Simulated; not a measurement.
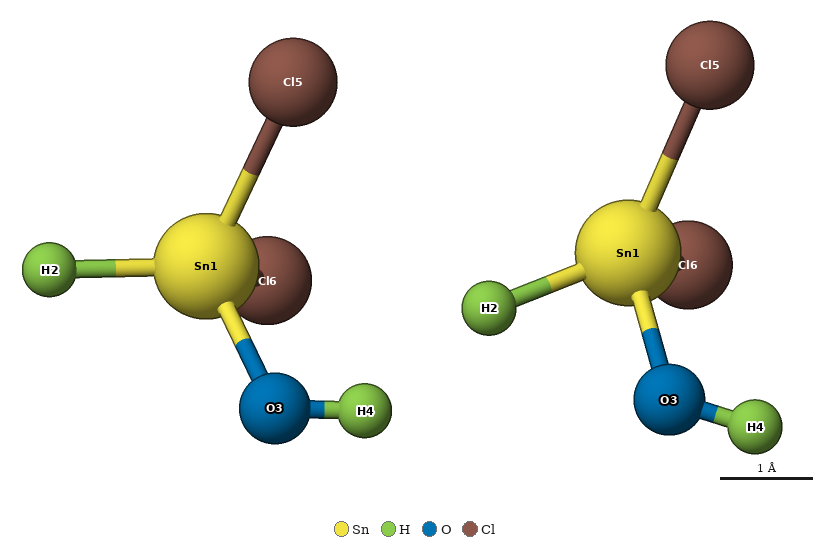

Two geometries of SnH2OCl2, drawn at one scale. One is the start of a relaxation, the other its converged end. The picture is a ball-and-stick view, seen from a free direction.

All numbers below come from RKS PBE/def2-SVP. (no spin polarisation; force threshold 0.03 eV/Å; at most 50 steps)

### Which of the two is the end point?

The left one is the relaxed one. The run was meant to prepare an end point of a later path (reaction) calculation, from a guessed geometry; whether the relaxed structure still is that end point isn't judged here. H2 moves most after the best rigid fit: 0.58 Å. Largest moves by element: H 0.58 Å, O 0.24 Å, Cl 0.24 Å, Sn 0.19 Å. Among the contacts that change: Sn1–O3 1.966 → 1.991 Å, Sn1–H2 1.721 → 1.715 Å, Sn1–Cl5 2.359 → 2.363 Å. Among the angles between lasting bonds that change: H2–Sn1–O3 75.0° → 107.6°, H2–Sn1–Cl5 121.7° → 112.3°, Sn1–O3–H4 119.9° → 110.6°. Over 5 accepted moves (6 points after the start) the energy falls by 48.6 kJ/mol. The largest force component goes from 1.1 to 0.0078 eV/Å. The line search rejected the trial step at point 4 of the run, counted from 0.

Cost: the PBE/def2-SVP relaxation behind this (6 atoms in its input) took 11 s on 2 threads of Arm Neoverse V1, with a peak memory of 0.12 GiB. Launch command: `dft run input.yaml --threads 2 --pin off --max-ram 3072MiB --backend cpu --events-out ev --progress --plain --runs-dir out`. The host was shared, so the time is rough. The program was a development build.
